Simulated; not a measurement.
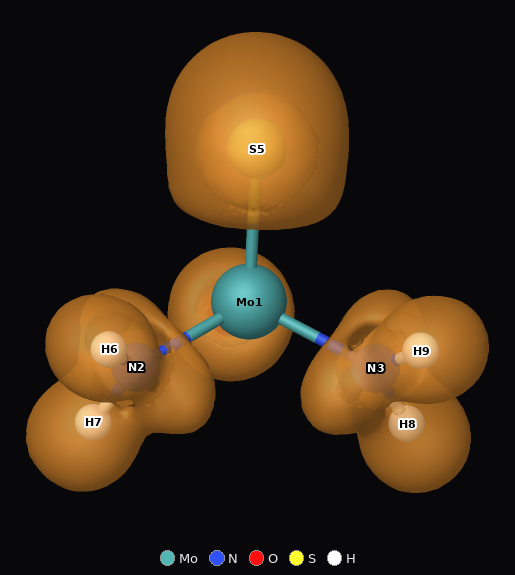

*H4MoN2OS (SMILES [NH2][Mo]([NH2])(=[O])=[S]). Isosurface of the electron localisation function at 0.75 (orange), seen across its widest extent. Only the valence region is drawn (cores and ρ < 0.01 e/Å³ removed).*

Geometry: PBE0-D4/def2-SVP; core potentials replace the inner electrons of Mo.

The calculation used isolated molecule in a Gaussian basis; Kohn-Sham density functional theory, functional PBE0.

The calculation's input:

```
crystal:
  periodic: [false, false, false]
  atoms:
    - {symbol: Mo, position_ang: [0.455590, -0.077283, -0.441641]}
    - {symbol: "N", position_ang: [-1.372721, 0.378143, -0.816473]}
    - {symbol: "N", position_ang: [0.720643, -0.401068, 1.433337]}
    - {symbol: O, position_ang: [0.789181, -1.503999, -1.246133]}
    - {symbol: S, position_ang: [1.677585, 1.567217, -1.009107]}
    - {symbol: H, position_ang: [-1.753984, 1.319370, -0.808810]}
    - {symbol: H, position_ang: [-2.069205, -0.307059, -1.096225]}
    - {symbol: H, position_ang: [0.671456, -1.327142, 1.849048]}
    - {symbol: H, position_ang: [0.970054, 0.305421, 2.118902]}
basis:
  gaussian: {orbitals: def2-TZVPD}
hamiltonian: {xc: {name: PBE0}}
output: {forces: true, orbitals: {seedname: orbitals}}
```

Launched as:

```sh
dft run input.yaml --threads 2 --pin off --max-ram 5220MiB --events-out events.jsonl --progress --plain --runs-dir runs
```

**What do the ELF domains correspond to?**

The ELF exceeds this value in one ring or bowl of non-bonding electrons around S, one region wrapped around O (its valence shell) and two joined regions spread over several atoms (H, N), in which their bonds and any lone pairs are merged.

Values along some short contacts:
Mo–O (1.67 Å): the ELF peaks at about 0.80 in the valence shell of O, 0.5 Å from its nucleus, and drops to about 0.40 between the two atoms. Mo–N (1.92 Å): the ELF peaks at about 0.90 in the valence shell of N, 0.6 Å from its nucleus, and is about 0.35 at the midpoint.

The run behind this (9 atoms in its input) needed 11 s of wall time on 2 threads of Arm Neoverse V1. The host was shared with other jobs. The program was a development build.
